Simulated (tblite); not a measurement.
Run report: C4H11NSi, nudged elastic band

C4H11NSi, computed with GFN2-xTB climbing-image nudged elastic band, gas phase (tblite 0.8.0).

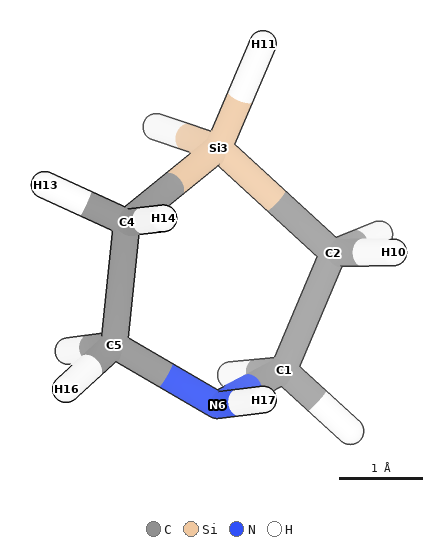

Fig. 1: The structure (stick view, seen at a tilt; atoms are numbered from 1 in the order of the input).

**The input**
```
{"job": {"xc": "GFN2-xTB", "basis": "xTB", "kind": "neb"}, "charge": 0, "multiplicity": 1}
C      1.206659     0.953745    -0.254268
C      1.463681    -0.561063    -0.222112
Si     0.075193    -1.437579     0.737705
C     -1.485091    -0.534110     0.131906
C     -1.215915     0.975933     0.036074
N     -0.081899     1.348965    -0.783201
H      1.969721     1.446814    -0.866608
H      1.280050     1.359677     0.759096
H      2.443169    -0.746265     0.218424
H      1.507619    -0.928888    -1.250085
H      0.024649    -2.869755     0.426289
H      0.250314    -1.225070     2.180144
H     -2.335709    -0.702303     0.792156
H     -1.778146    -0.899141    -0.855411
H     -1.040740     1.381210     1.037133
H     -2.093156     1.483839    -0.379729
H     -0.197398     0.966021    -1.717421
```

The first line tells a small driver script what to run in tblite; the rest is the geometry in Å.

Launched with:
```bash
OMP_NUM_THREADS=1 python <driver script> task.json out
```

**The program's output**
```
image   E - E0 / eV
  0       0.0000
  1       0.0318
  2       0.1604
  3       0.2744
  4       0.1623
  5       0.0981
  6       0.0879
```

**Key numbers**

| quantity | value |
| --- | --- |
| outcome | converged |
| forward barrier | 0.274 eV |
| hardware | 1 CPU thread, shared host |
| wall time | 1.7 s |
| peak memory | 0.19 GiB |

Hardware: one thread of Intel Xeon Platinum 8581C. The machine was shared with other jobs.
